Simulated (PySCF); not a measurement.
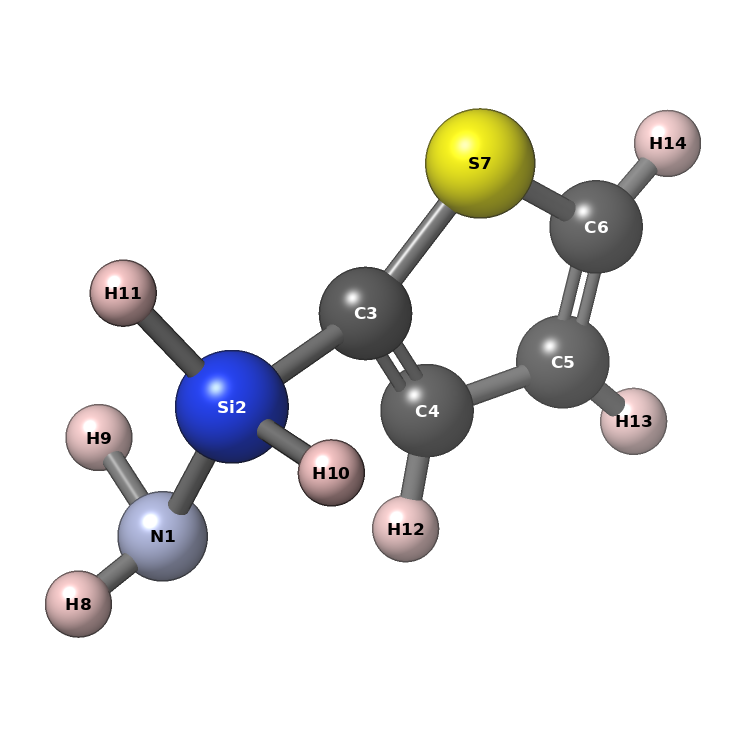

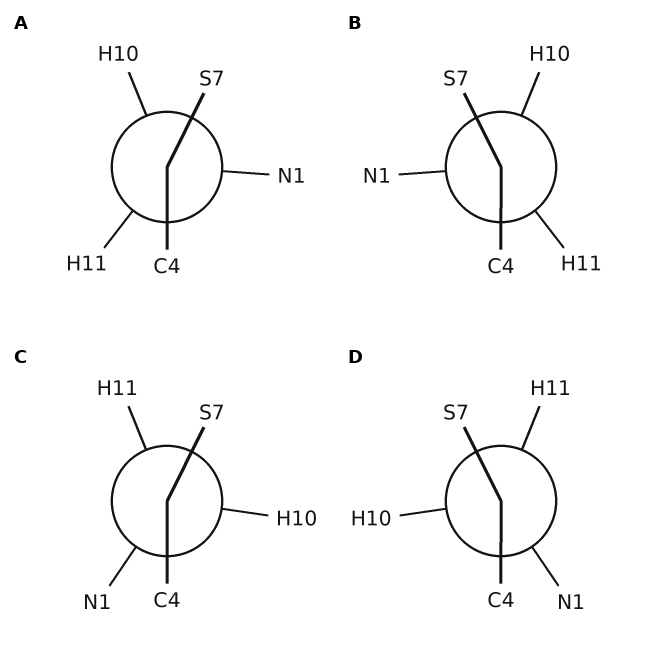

Depth is shown by fading: the farther an atom, the more it takes the colour of the background. Bonds that would overlap in a projection are set slightly apart. Geometry: a distorted geometry made from a computed GFN2-xTB structure, not a minimum.

**Which Newman projection shows the view along C3–Si2, with C3 in front?**

D. The torsion angle S7–C3–Si2–N1 is 172°, antiperiplanar (anti).

The PBE0/pcSseg-1 NMR shielding run behind this (14 atoms in its input) took 15 s on one thread (processor not recorded).
